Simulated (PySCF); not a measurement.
# Run report: HfNH5O3, geometry relaxation

The run: geometry relaxation of HfNH5O3. Method and program: PBE0-D3(BJ)/def2-SVP geometry optimisation, gas phase (PySCF 2.14.0).

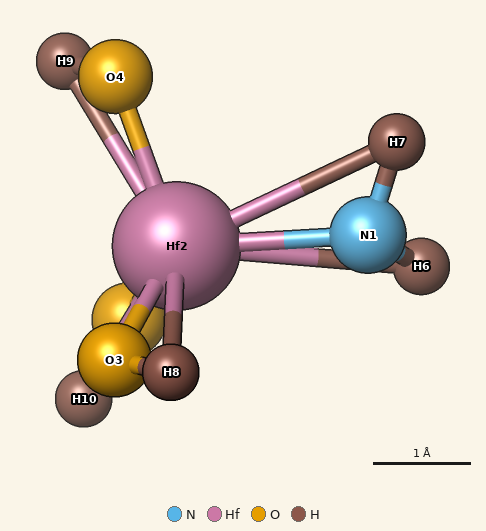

Fig. 1: The input geometry (ball-and-stick view, seen at a tilt; atoms are numbered from 1 in the order of the input). Sticks mark near contacts. Bond lengths as drawn: Hf–N 2.01 Å, Hf–O 1.87 to 1.88 Å, H–Hf 2.36 to 2.61 Å, H–N 1.02 to 1.03 Å and H–O 0.96 Å.

### Input
```
{"job": {"xc": "PBE0", "basis": "def2-SVP", "d3": "d3bj", "grid": 1, "kind": "geom"}, "charge": 0, "multiplicity": 1}
N     -1.550081    -0.513127     0.591558
Hf     0.196223     0.103280    -0.187744
O      0.565582    -1.030086    -1.643676
O      0.045176     1.952222    -0.450823
O      1.648735    -0.109858     0.979045
H     -1.493907    -0.842382     1.560206
H     -2.242333     0.243555     0.598217
H     -0.199182    -1.494597    -1.999237
H      0.768492     2.434043    -0.034471
H      2.261297    -0.743049     0.586925
```

The first line tells a small driver script what to run in PySCF; the rest is the geometry in Å.

Machine: 1 CPU thread, shared host.

Command:
```bash
OMP_NUM_THREADS=1 python <driver script> task.json out
```

### What the program printed
```
step   0  E = -331.11205898  max force = 0.057853
step   1  E = -331.13066473  max force = 0.018672
step   2  E = -331.13473797  max force = 0.009901
step   3  E = -331.14093337  max force = 0.011747
step   4  E = -331.14723006  max force = 0.011381
step   5  E = -331.14975978  max force = 0.007190
step   6  E = -331.15074546  max force = 0.004008
step   7  E = -331.15118883  max force = 0.003388
step   8  E = -331.15146261  max force = 0.003243
step   9  E = -331.15164852  max force = 0.002560
step  10  E = -331.15181998  max force = 0.002148
step  11  E = -331.15193062  max force = 0.001724
step  12  E = -331.15198862  max force = 0.001148
step  13  E = -331.15202195  max force = 0.000907
step  14  E = -331.15203808  max force = 0.000780
step  15  E = -331.15204815  max force = 0.000793
step  16  E = -331.15205271  max force = 0.000889
step  17  E = -331.15205539  max force = 0.000917
step  18  E = -331.15205914  max force = 0.000913
step  19  E = -331.15206524  max force = 0.000896
step  20  E = -331.15207413  max force = 0.000860
step  21  E = -331.15208414  max force = 0.000978
step  22  E = -331.15209404  max force = 0.001070
step  23  E = -331.15210181  max force = 0.001029
step  24  E = -331.15210544  max force = 0.000868
step  25  E = -331.15210653  max force = 0.000745
step  26  E = -331.15210775  max force = 0.000757
step  27  E = -331.15211077  max force = 0.000765
step  28  E = -331.15211826  max force = 0.000901
step  29  E = -331.15213422  max force = 0.000967
step  30  E = -331.15216017  max force = 0.001033
step  31  E = -331.15218722  max force = 0.001007
step  32  E = -331.15220997  max force = 0.000621
step  33  E = -331.15222290  max force = 0.000692
step  34  E = -331.15222834  max force = 0.000705
step  35  E = -331.15223487  max force = 0.000716
step  36  E = -331.15224050  max force = 0.000705
step  37  E = -331.15224589  max force = 0.000668
step  38  E = -331.15225038  max force = 0.000622
step  39  E = -331.15225564  max force = 0.000532
step  40  E = -331.15226282  max force = 0.000462
step  41  E = -331.15227196  max force = 0.000481
step  42  E = -331.15227909  max force = 0.000465
step  43  E = -331.15228322  max force = 0.000354
optimisation converged
```

### Trajectory as extended XYZ (Å, eV, eV/Å), 10 of the 44 frames kept, from step=0 to step=43
```
10
Properties=species:S:1:pos:R:3:forces:R:3 step=0 energy=-9010.01805
N    -1.5501   -0.5131    0.5916   -0.8520   0.1864   1.0104
Hf    0.1962    0.1033   -0.1877   -1.5781  -0.6333   0.7214
O     0.5656   -1.0301   -1.6437    0.1998  -1.4904  -2.3903
O     0.0452    1.9522   -0.4508    0.0676   2.9749  -0.5793
O     1.6487   -0.1099    0.9790    2.0799  -0.5897   1.4399
H    -1.4939   -0.8424    1.5602   -0.3046  -0.2305  -0.1854
H    -2.2423    0.2436    0.5982   -0.1643  -0.3071  -0.0050
H    -0.1992   -1.4946   -1.9992    0.2069  -0.3316  -0.3129
H     0.7685    2.4340   -0.0345   -0.1270   0.5155  -0.1101
H     2.2613   -0.7430    0.5869    0.4717  -0.0943   0.4113
10
Properties=species:S:1:pos:R:3:forces:R:3 step=5 energy=-9011.04394
N    -1.5066   -0.3115    0.8716   -0.3304   0.0063   0.0754
Hf    0.2213    0.1353   -0.1148    0.3697  -0.0762  -0.1235
O     0.3331   -0.9424   -1.7415   -0.3011  -0.1061  -0.1063
O     0.2230    2.0361   -0.5914    0.1813   0.1279   0.1956
O     1.7426   -0.3758    0.9922    0.1848  -0.2827  -0.0445
H    -1.6893   -1.0377    1.5599    0.1876  -0.0612   0.0147
H    -2.3983    0.1607    0.7305    0.0622   0.1169  -0.0654
H    -0.1821   -1.5348   -2.2994    0.2260   0.1876   0.1590
H     0.7458    2.8310   -0.4362   -0.2349  -0.2168  -0.1187
H     2.5105   -0.9606    1.0290   -0.3452   0.3044   0.0137
10
Properties=species:S:1:pos:R:3:forces:R:3 step=10 energy=-9011.10001
N    -1.4411   -0.2623    0.9309    0.0316  -0.1105  -0.0732
Hf    0.2675    0.0877   -0.1310   -0.0519   0.1016   0.0335
O     0.2128   -0.8724   -1.8131    0.0270  -0.0625  -0.0388
O     0.2483    1.9898   -0.4924    0.0553   0.0963   0.0241
O     1.7332   -0.5611    0.9562    0.0210  -0.0709  -0.0043
H    -1.6013   -1.0733    1.5235   -0.0424   0.0391   0.0414
H    -2.3205    0.2342    0.8138   -0.0124   0.0058   0.0491
H    -0.0858   -1.4208   -2.5346   -0.0020   0.0162   0.0027
H     0.4814    2.9161   -0.5062   -0.0162  -0.0569  -0.0300
H     2.5054   -1.0379    1.2528   -0.0099   0.0417  -0.0043
10
Properties=species:S:1:pos:R:3:forces:R:3 step=14 energy=-9011.10594
N    -1.4481   -0.3076    0.9154   -0.0141   0.0144  -0.0075
Hf    0.2538    0.0941   -0.1429    0.0297  -0.0075   0.0084
O     0.2267   -0.8591   -1.8325    0.0064   0.0202   0.0028
O     0.2583    2.0048   -0.4675   -0.0146  -0.0071   0.0318
O     1.7221   -0.5719    0.9272   -0.0146  -0.0351   0.0072
H    -1.5891   -1.0836    1.5574    0.0132  -0.0041  -0.0012
H    -2.3164    0.2198    0.8652    0.0042   0.0017  -0.0030
H    -0.0545   -1.4022   -2.5648   -0.0071   0.0095   0.0092
H     0.4514    2.9388   -0.5012    0.0055  -0.0322  -0.0298
H     2.4957   -1.0330    1.2438   -0.0085   0.0401  -0.0180
10
Properties=species:S:1:pos:R:3:forces:R:3 step=19 energy=-9011.10668
N    -1.4416   -0.3124    0.9248   -0.0031  -0.0085   0.0207
Hf    0.2577    0.0864   -0.1386    0.0086   0.0246  -0.0316
O     0.2177   -0.8523   -1.8352    0.0169  -0.0093   0.0113
O     0.2548    1.9917   -0.4758   -0.0283   0.0004   0.0461
O     1.7377   -0.5694    0.9208   -0.0390  -0.0379   0.0136
H    -1.5717   -1.0833    1.5754    0.0049   0.0003  -0.0037
H    -2.3118    0.2124    0.8825    0.0042   0.0027  -0.0110
H    -0.0761   -1.3914   -2.5649   -0.0123  -0.0042  -0.0093
H     0.4172    2.9289   -0.5401    0.0208   0.0108  -0.0301
H     2.5160   -1.0105    1.2511    0.0274   0.0211  -0.0060
10
Properties=species:S:1:pos:R:3:forces:R:3 step=24 energy=-9011.10777
N    -1.4178   -0.3199    0.9444    0.0080   0.0140  -0.0097
Hf    0.2617    0.0910   -0.1442    0.0222   0.0130  -0.0145
O     0.2103   -0.8780   -1.8265   -0.0081  -0.0082   0.0008
O     0.2317    1.9919   -0.5089   -0.0208   0.0211   0.0376
O     1.7590   -0.5364    0.9078   -0.0125  -0.0447   0.0185
H    -1.5239   -1.0685    1.6242   -0.0065  -0.0024   0.0018
H    -2.2990    0.1847    0.8868   -0.0070  -0.0061   0.0074
H    -0.1559   -1.4377   -2.5077    0.0095   0.0065   0.0013
H     0.3803    2.9293   -0.6044    0.0122  -0.0238  -0.0255
H     2.5535   -0.9562    1.2285    0.0030   0.0306  -0.0176
10
Properties=species:S:1:pos:R:3:forces:R:3 step=29 energy=-9011.10856
N    -1.4098   -0.3101    0.9647   -0.0162  -0.0377   0.0261
Hf    0.2606    0.0923   -0.1419   -0.0091  -0.0047  -0.0361
O     0.2026   -0.8897   -1.8162   -0.0120   0.0133   0.0152
O     0.2223    1.9893   -0.5200   -0.0217  -0.0257   0.0385
O     1.7662   -0.5371    0.8959   -0.0493  -0.0051   0.0190
H    -1.4980   -1.0574    1.6496    0.0127   0.0032  -0.0096
H    -2.3048    0.1701    0.9121    0.0184   0.0195  -0.0174
H    -0.1590   -1.4492   -2.4995    0.0030  -0.0032  -0.0076
H     0.3446    2.9248   -0.6523    0.0244   0.0379  -0.0319
H     2.5753   -0.9330    1.2074    0.0497   0.0023   0.0037
10
Properties=species:S:1:pos:R:3:forces:R:3 step=33 energy=-9011.11097
N    -1.4231   -0.3222    0.9774    0.0251  -0.0047   0.0010
Hf    0.2440    0.0897   -0.1303    0.0130  -0.0012  -0.0127
O     0.1995   -0.8981   -1.7994   -0.0019   0.0091  -0.0070
O     0.2101    1.9851   -0.5214   -0.0113   0.0158   0.0356
O     1.7503   -0.5273    0.9189    0.0079  -0.0084  -0.0106
H    -1.4945   -1.0638    1.6698   -0.0184   0.0017   0.0039
H    -2.3203    0.1530    0.9257   -0.0062   0.0006   0.0005
H    -0.1303   -1.4482   -2.5060    0.0006  -0.0024   0.0035
H     0.3583    2.9127   -0.6864    0.0060  -0.0215  -0.0193
H     2.6059   -0.8808    1.1518   -0.0148   0.0111   0.0051
10
Properties=species:S:1:pos:R:3:forces:R:3 step=38 energy=-9011.11172
N    -1.4102   -0.3347    0.9945   -0.0100   0.0000  -0.0023
Hf    0.2457    0.0812   -0.1291   -0.0010  -0.0110  -0.0104
O     0.1870   -0.8942   -1.8051    0.0014   0.0112   0.0036
O     0.1936    1.9770   -0.5118   -0.0078  -0.0013   0.0320
O     1.7669   -0.5313    0.8996   -0.0011   0.0070  -0.0062
H    -1.4934   -1.0687    1.6935    0.0087  -0.0025  -0.0035
H    -2.3064    0.1421    0.9302    0.0032   0.0011   0.0014
H    -0.1429   -1.4359   -2.5178   -0.0020  -0.0081  -0.0013
H     0.3227    2.9032   -0.6967    0.0096   0.0059  -0.0220
H     2.6370   -0.8385    1.1429   -0.0009  -0.0024   0.0089
10
Properties=species:S:1:pos:R:3:forces:R:3 step=43 energy=-9011.11261
N    -1.4230   -0.3522    0.9725    0.0049  -0.0006  -0.0047
Hf    0.2419    0.0817   -0.1307    0.0016  -0.0028  -0.0037
O     0.2037   -0.8876   -1.8111   -0.0039   0.0012  -0.0173
O     0.1891    1.9799   -0.5031    0.0050   0.0182   0.0168
O     1.7547   -0.5205    0.9132    0.0179   0.0007   0.0145
H    -1.4987   -1.0969    1.6610   -0.0073  -0.0002  -0.0002
H    -2.3230    0.1174    0.9129   -0.0017   0.0017   0.0042
H    -0.1232   -1.4255   -2.5284    0.0068  -0.0019   0.0114
H     0.3619    2.8956   -0.7066   -0.0090  -0.0137  -0.0145
H     2.6164   -0.7919    1.2204   -0.0142  -0.0026  -0.0067
```

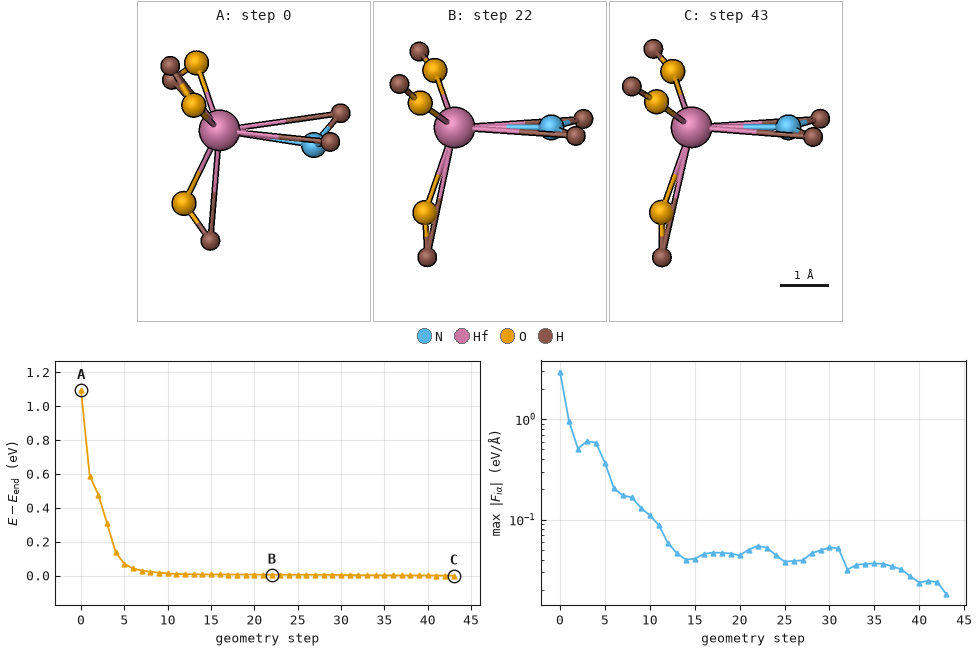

Fig. 2: Frames of the relaxation (ball-and-stick view, seen at a tilt) above the curves, on which the letters mark them (steps are counted from 0).

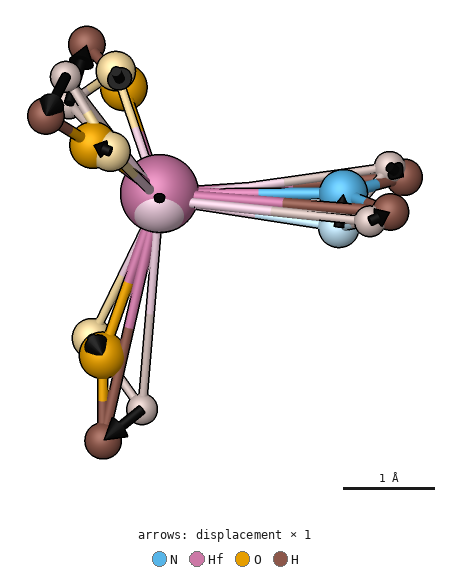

Fig. 3: Start (faint) and end (solid) with the displacements as black arrows, at true length (ball-and-stick view, seen at a tilt). The two geometries are laid on each other by the best rigid fit. Over 43 geometry steps the energy falls by 1.095 eV. Largest force component: 3 eV/Å at the start, 0.018 eV/Å at the end. H9 moves most after the best rigid fit: 0.84 Å. By element the largest moves are H 0.84 Å, O 0.47 Å, N 0.38 Å, Hf 0.09 Å. Among the contacts that change: Hf2–H10 2.362 → 2.868 Å, Hf2–H9 2.405 → 2.875 Å, Hf2–H8 2.448 → 2.855 Å, Hf2–H7 2.566 → 2.769 Å. Among the angles that change: Hf2–O5–H10 108.3° → 165.6°, Hf2–O4–H9 111.9° → 167.9°, Hf2–O3–H8 114.9° → 159.9°. (Atoms are counted from 1 in the order of the input.)

### Summary

| quantity | value |
| --- | --- |
| outcome | converged |
| total energy | −331.152283 hartree |
| dipole moment | 0.20 D |
| point group | C1 |
| wall time | 3.9 min |
| peak memory | 0.49 GiB |

Hardware used: one thread of Intel Xeon 6975P-C. The machine was shared with other jobs.
